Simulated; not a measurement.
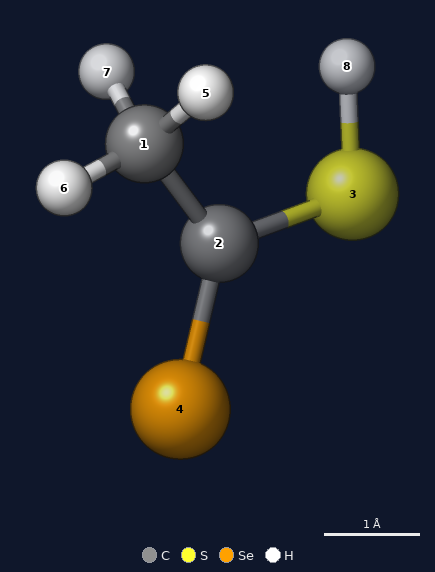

Starting structure of C2H4SSe. The picture is a ball-and-stick view, seen at a tilt.

The start comes from PBE-D4/def2-SVP.

Method: RKS PBE0-D4/def2-TZVP.

Input
```yaml
crystal:
  periodic: [false, false, false]
  atoms:
    - {symbol: C, position_ang: [0.041255, 0.806259, 0.258259]}
    - {symbol: C, position_ang: [-0.393595, -0.398588, -0.531518]}
    - {symbol: S, position_ang: [0.382599, -1.928587, -0.183653]}
    - {symbol: Se, position_ang: [-1.652945, -0.362816, -1.806577]}
    - {symbol: H, position_ang: [-0.107427, 0.638414, 1.347085]}
    - {symbol: H, position_ang: [-0.536043, 1.695698, -0.051752]}
    - {symbol: H, position_ang: [1.123952, 1.006070, 0.103661]}
    - {symbol: H, position_ang: [1.234404, -1.513651, 0.808593]}
basis:
  gaussian: {orbitals: def2-TZVP}
hamiltonian: {xc: pbe0, dispersion: d4}
relax: {f_tol: 0.005, max_steps: 150}
```

Run as
```bash
dft run in.yaml --threads 4 --pin off --events-out ev --progress --plain --max-ram 10444MiB
```

**What does the optimiser find from here?**

H8 moves most after the best rigid fit: 0.045 Å. By element the largest moves are H 0.045 Å, S 0.028 Å, Se 0.028 Å, C 0.011 Å. Some distances before and after: C2–S3 1.751 → 1.723 Å, S3–H8 1.372 → 1.349 Å, C2–Se4 1.792 → 1.774 Å, C1–H6 1.105 → 1.088 Å. The energy falls by 0.041 eV in 4 accepted moves (5 points after the start). The largest force component goes from 0.73 to 0.0014 eV/Å. The line search rejected the trial step at point 4 of the run, counted from 0. Cost: 20 s on 4 threads of Arm Neoverse V1 (shared host).

History of the run:

```csv
step,"E − E(0), eV","largest force component, eV/Å",note
0,0.0000,0.7318,
1,-0.0355,0.3828,
2,-0.0405,0.0675,
3,-0.0405,0.0407,
4,-0.0400,0.0935,rejected
5,-0.0407,0.0014,
```

The structure at the end:

```xyz
8

C     0.0424    0.7954    0.2567
C    -0.3887   -0.4000   -0.5263
S     0.3829   -1.9010   -0.1780
Se   -1.6395   -0.3556   -1.7833
H    -0.1132    0.6249    1.3269
H    -0.5199    1.6737   -0.0525
H     1.1112    0.9804    0.1079
H     1.2169   -1.4749    0.7927
```
